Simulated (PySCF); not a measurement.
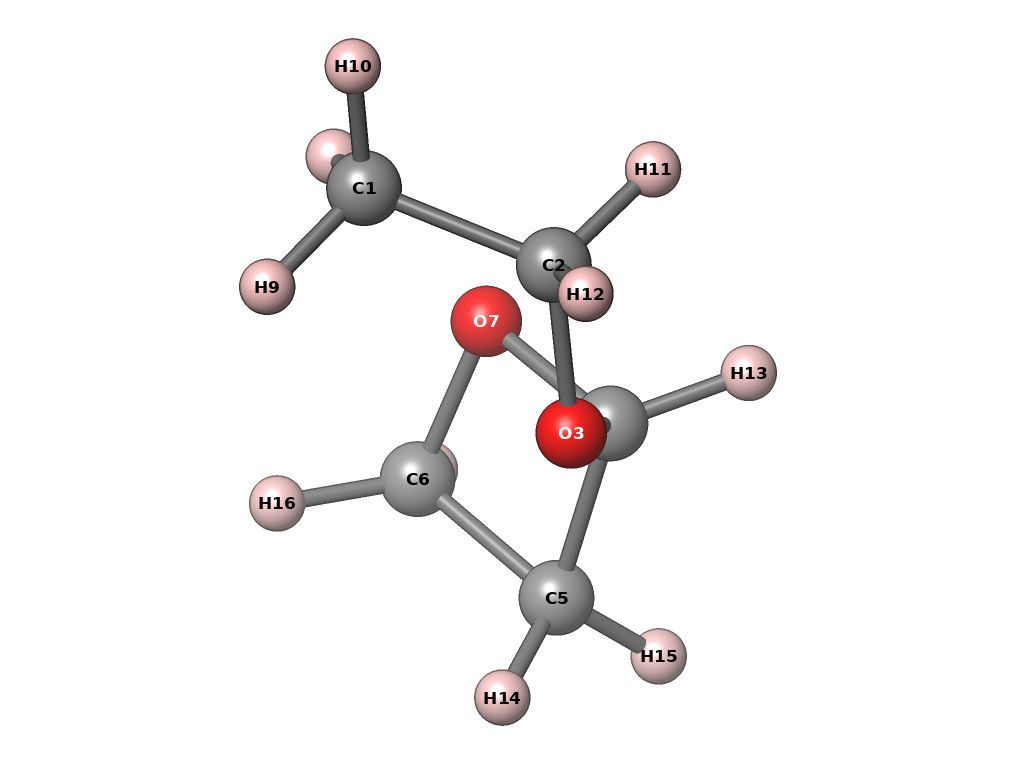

C4 lies behind O3. The molecule seen a little off the O3–C4 bond, O3 in front. Depth is shown by fading: the farther an atom, the more it takes the colour of the background. Geometry: an image of a reaction path computed with GFN2-xTB, not a minimum.

### What is the torsion angle C2–O3–C4–O7? The sign is positive where the front bond must turn clockwise to cover the back bond.

−56°, synclinal (gauche).

The PBE0/pcSseg-1 NMR shielding run behind this (17 atoms in its input) needed 39 s on one thread of Arm Neoverse N1, with a peak memory of 0.78 GiB. The host was shared, so the time is rough.
